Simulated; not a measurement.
AsBH₆Si

Input

```
crystal:
  periodic: [false, false, false]
  atoms:
    - { symbol: Si, position_ang: [-0.68177, 1.03755, -0.96813] }
    - { symbol: B, position_ang: [0.52876, -0.14779, 0.0171] }
    - { symbol: As, position_ang: [-0.11577, -1.35764, 1.52542] }
    - { symbol: H, position_ang: [-1.75007, 0.28203, -1.6523] }
    - { symbol: H, position_ang: [-0.06147, 1.86819, -2.01299] }
    - { symbol: H, position_ang: [-1.37586, 1.98679, -0.0755] }
    - { symbol: H, position_ang: [1.67253, -0.18824, -0.25074] }
    - { symbol: H, position_ang: [0.72327, -2.51119, 1.02492] }
    - { symbol: H, position_ang: [-0.4847, 0.31671, 0.37213] }
basis:
  gaussian: { orbitals: def2-SVP }
hamiltonian:
  xc: pbe
relax:
  f_tol: 0.02
  max_steps: 50
output:
  orbitals: {}
```

Run with:

```sh
dft run input.yaml --threads 2 --pin off --max-ram 3072MiB --backend cpu --events-out ev --progress --plain --runs-dir out
```

The fields are those of the run's last geometry, not of the input's.

Theory: RKS PBE/def2-SVP.

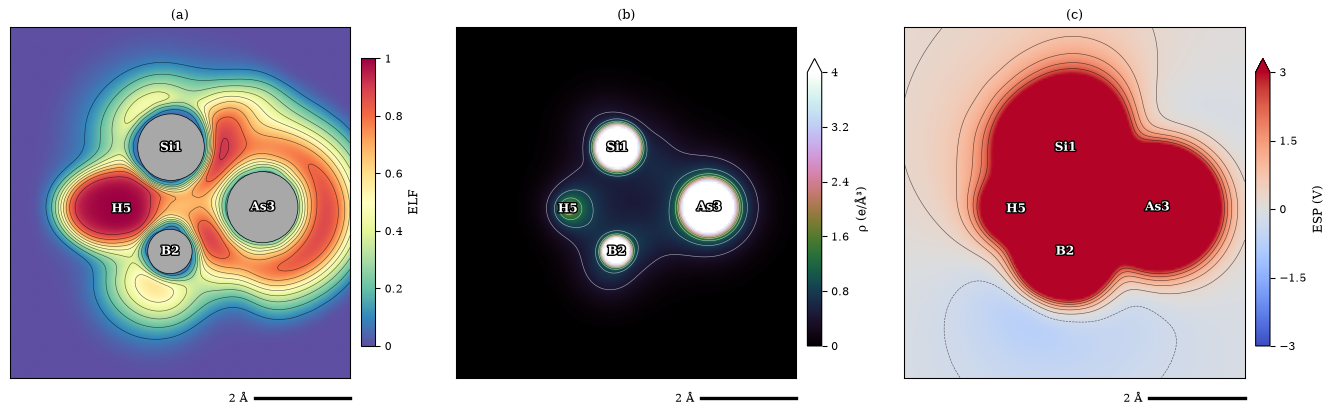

Figure 1. (a) electron localisation function; (b) electron density; (c) electrostatic potential on the plane of atoms Si1, As3 and B2. Grey discs cover the atomic cores in the ELF map.

What does the map show?

Atoms in the plane: Si, B, As and H. B–As (2.15 Å): ρ is about 0.66 e/Å³ halfway; the ELF peaks at about 0.85 between the atoms, as expected for a covalent bond. Si–B (2.19 Å): ρ at the midpoint is about 0.51 e/Å³; the ELF peaks at about 0.70 between the atoms. Si–As (2.30 Å): ρ at the midpoint is about 0.63 e/Å³; the ELF peaks at about 0.85 between the atoms (a shared electron pair). The ELF also peaks beside As3, away from the bonds: lone-pair regions. In this plane, outside the dense part of the molecule, the potential is most negative (−0.7 V) near H7, which lies off the plane.

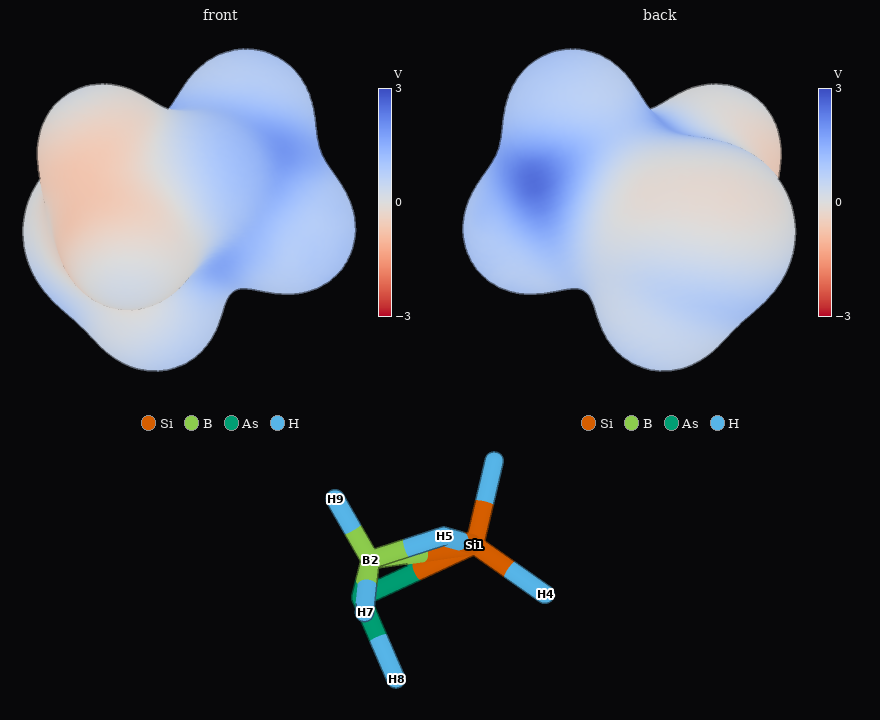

Figure 2. The molecular electrostatic potential painted on the density surface at 0.004 e/bohr³, seen from the front and from behind; red is negative and blue positive. The bare structure is drawn below in the same view.

Describe the electrostatic potential map.

The most negative region (about −0.7 V) lies over H7, the most positive (about +2.4 V) over Si1.

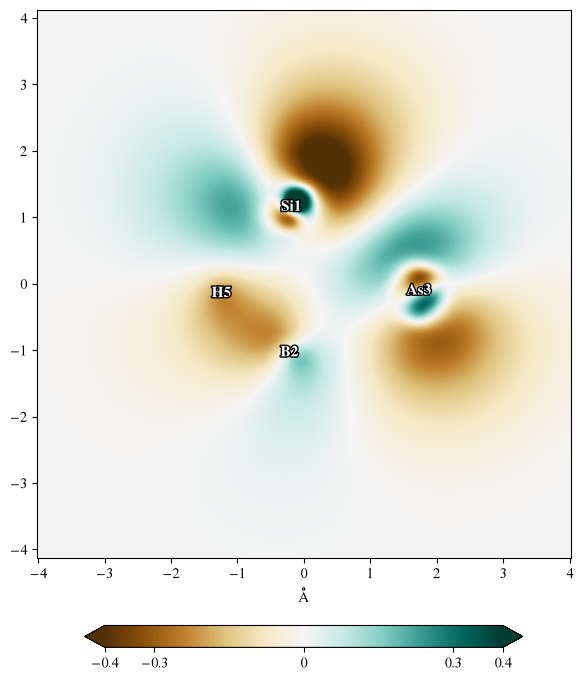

Figure 3. The LUMO on the plane of atoms Si1, As3 and B2 (values in Å⁻³ᐟ²; the overall sign is arbitrary).

What is the character of this orbital?

It lies mainly on Si1 (about 45 %), As3 (about 30 %) and H4 (about 5 %). Its energy is −1.41 eV.

The PBE/def2-SVP relaxation behind this (9 atoms in its input) took 31 s on 2 threads of AMD EPYC 7R13 (Zen 3), with a peak memory of 0.16 GiB. The host was shared, and the program was a development build.
